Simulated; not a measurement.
A series of calculations on CH7BFN

**1. Relaxation**

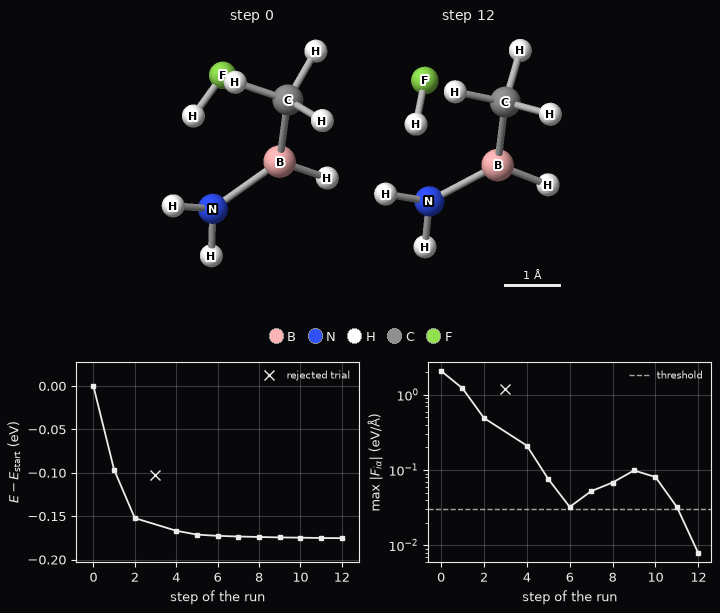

First and last geometry of a relaxation of CH$_{7}$BFN, with the history of the run. A ball-and-stick model, seen from a free direction.

The run was meant to prepare an end point of a later path (reaction) calculation, from a guessed geometry; whether the relaxed structure still is that end point isn't judged here.

Level of theory: RKS B3LYP-D4/6-31G* in the program.

Input file:
```yaml
crystal:
  periodic: [false, false, false]
  atoms:
    - { symbol: B, position_ang: [0.036225, -0.168144, 0.216556] }
    - { symbol: "N", position_ang: [0.089092, -0.249003, 1.696088] }
    - { symbol: H, position_ang: [-0.707101, -0.553447, 2.239012] }
    - { symbol: H, position_ang: [0.964378, -0.292539, 2.202486] }
    - { symbol: C, position_ang: [1.354335, -0.023796, -0.621901] }
    - { symbol: H, position_ang: [1.65323, -1.012302, -1.003091] }
    - { symbol: H, position_ang: [1.207797, 0.615843, -1.499409] }
    - { symbol: H, position_ang: [2.199455, 0.374038, -0.046774] }
    - { symbol: H, position_ang: [-1.04339, -0.330207, -0.26828] }
    - { symbol: F, position_ang: [-0.341662, 2.327838, 0.347544] }
    - { symbol: H, position_ang: [-0.283259, 1.910018, 1.180669] }
basis:
  gaussian: { orbitals: "6-31G*" }
hamiltonian:
  xc: b3lyp
  dispersion: d4
relax:
  f_tol: 0.03
  max_steps: 50
output:
  orbitals: {}
```

Launched with:
```bash
dft run input.yaml --threads 1 --pin off --max-ram 2048MiB --backend cpu --events-out ev --progress --plain --runs-dir out
```

**Did the run converge, and what did it change?**

It converged. The atom that moves furthest after the best rigid fit is F10 (0.33 Å). By element the largest moves are F 0.33 Å, H 0.29 Å, N 0.16 Å, B 0.12 Å, C 0.09 Å. Some distances before and after: B1–N2 1.483 → 1.418 Å, F10–H11 0.934 → 0.949 Å. Bond angles that change, for instance: B1–C5–H7 111.7° → 109.6°. Among other motions, groups turn about B1–C5 by about 25°. Over 11 accepted moves (12 points after the start) the energy falls by 0.175 eV. Largest force component: 2.1 eV/Å at the start, 0.0078 eV/Å at the end. The line search rejected the trial step at point 3 of the run, counted from 0. Cost: 42 s on 1 thread of Arm Neoverse V2, with other jobs on the host, peak memory 0.16 GiB.

```tsv
step	E − E(0), eV	largest force component, eV/Å	note
0	0.0000	2.0834	
1	-0.0964	1.2233	
2	-0.1521	0.4928	
3	-0.1028	1.1799	rejected
4	-0.1666	0.2115	
5	-0.1711	0.0761	
6	-0.1725	0.0323	
7	-0.1733	0.0524	
8	-0.1738	0.0683	
9	-0.1743	0.0988	
10	-0.1746	0.0807	
11	-0.1750	0.0322	
12	-0.1752	0.0078
```

Limits of the set-up: the start holds two separate molecules, 2.3 Å apart at their closest, whose relative position is a soft coordinate.

**2. Relaxation**

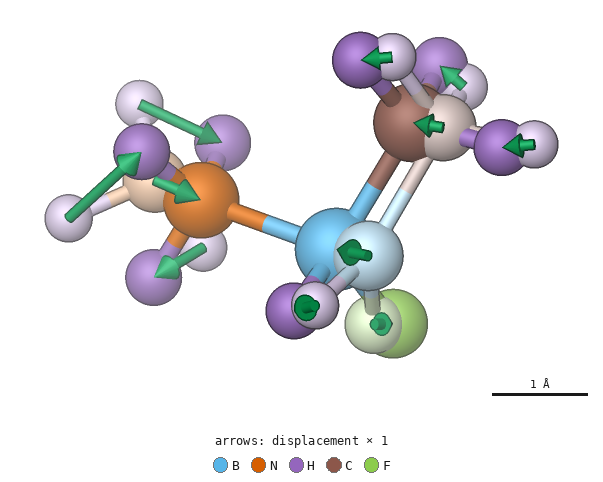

This is a relaxation of CH7BFN. The starting structure is drawn faded, the final one solid; green arrows show the displacements, at their true length. The two geometries are superimposed by the best rigid fit.

A ball-and-stick model, seen at a tilt.

The run was meant to prepare an end point of a later path (reaction) calculation, from a guessed geometry; whether the relaxed structure still is that end point isn't judged here.

All numbers below come from RKS B3LYP-D4/6-31G*. (no spin polarisation; force threshold 0.03 eV/Å; at most 50 steps)

Q: Which element moves most?

A: Hydrogen: up to 1.19 Å, against 0.56 Å for nitrogen.

Q: What happened in the run?

A: The energy falls by 0.582 eV in 13 accepted moves (15 points after the start). The largest force component goes from 0.82 to 0.0084 eV/Å. The line search rejected the trial steps at points 8, 11 of the run, counted from 0. The largest move after the best rigid fit is that of an H atom, 1.19 Å. Largest moves by element: H 1.19 Å, N 0.56 Å, B 0.51 Å, C 0.33 Å, F 0.32 Å. Some distances before and after: B–N 2.740 → 1.708 Å, B–F 1.336 → 1.400 Å, B–C 1.565 → 1.604 Å, B–H 1.201 → 1.219 Å. New bonds form, among them: B–N (2.74 → 1.71 Å). Among the angles between lasting bonds that change: C–B–H 124.2° → 116.2°, C–B–F 119.6° → 114.9°, H–B–F 115.7° → 113.7°. The run took 52 s on 1 thread of Arm Neoverse V2, on a shared host, peak memory 0.16 GiB.

**3. Path**

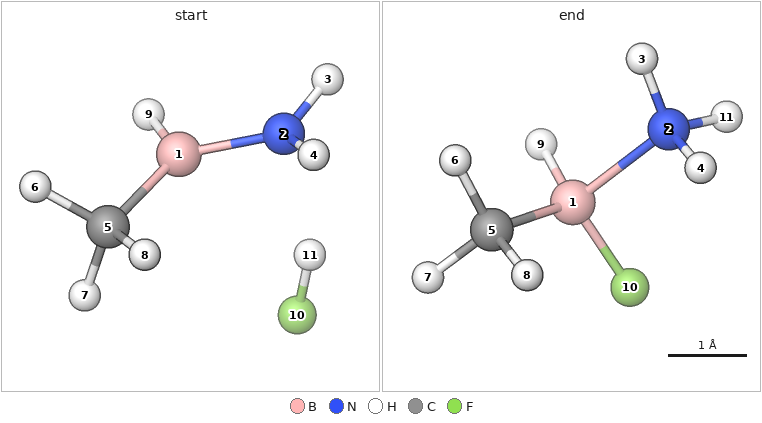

The two relaxed end points of a path for CH7BFN. A ball-and-stick model, seen at a tilt.

These are results of an electronic-structure code, RKS B3LYP-D4/6-31G*, not measurements.

Run with 7 movable images; climbing image; force threshold 0.05 eV/Å; iteration limit 60.

Start:
```xyz
11

B     0.0764   -0.2837    0.2147
N     0.0754   -0.1088    1.6214
H    -0.7217   -0.3493    2.1976
H     0.9338   -0.0128    2.1527
C     1.3863   -0.1028   -0.6291
H     1.5735   -0.9927   -1.2453
H     1.2588    0.7313   -1.3320
H     2.2876    0.0950   -0.0349
H    -0.9761   -0.5560   -0.2858
F    -0.4531    2.4763    0.6269
H    -0.3118    1.7017    1.1567
```

End:
```xyz
11

B    -0.0056    0.6128    0.0099
N    -0.0269    0.1673    1.6582
H    -0.1409   -0.8382    1.7862
H     0.8383    0.4555    2.1194
C     1.3262   -0.0335   -0.6089
H     1.3441   -1.1321   -0.5529
H     1.4064    0.2218   -1.6733
H     2.2465    0.3379   -0.1305
H    -1.0622    0.1556   -0.3902
F     0.0039    2.0095    0.1006
H    -0.8008    0.6417    2.1243
```

Predict the minimum-energy path and its barrier.

The highest point, image 3, lies 8.7 kcal/mol above the start and 31.8 kcal/mol above the end; the end is at −23.1 kcal/mol relative to the start. Breaking: F10–H11 (0.95 → 1.09 at the top → 2.57 Å). Forming: B1–F10 (2.84 → 1.84 at the top → 1.40 Å), N2–H11 (1.91 → 1.40 at the top → 1.02 Å). The band converged in 9 iterations. The largest component of the band force went from 9.7 to 0.027 eV/Å. The climbing image converged on the top of the path. Its vibrational analysis gives one imaginary mode (655i cm⁻¹), as a transition state must have.

Energies of the converged images:

```tsv
image	path (Å)	E (kcal/mol)
0	0.00	0.0
1	0.48	0.2
2	0.96	2.5
3	1.44	8.7
4	1.94	-11.1
5	2.44	-21.3
6	2.93	-22.1
7	3.43	-22.7
8	3.93	-23.1
```

The geometry at the top of the path:

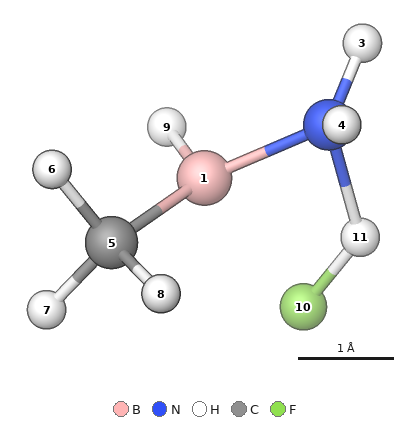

The run took 3 min on 1 thread of Arm Neoverse V2 (shared host), peak memory 0.16 GiB.
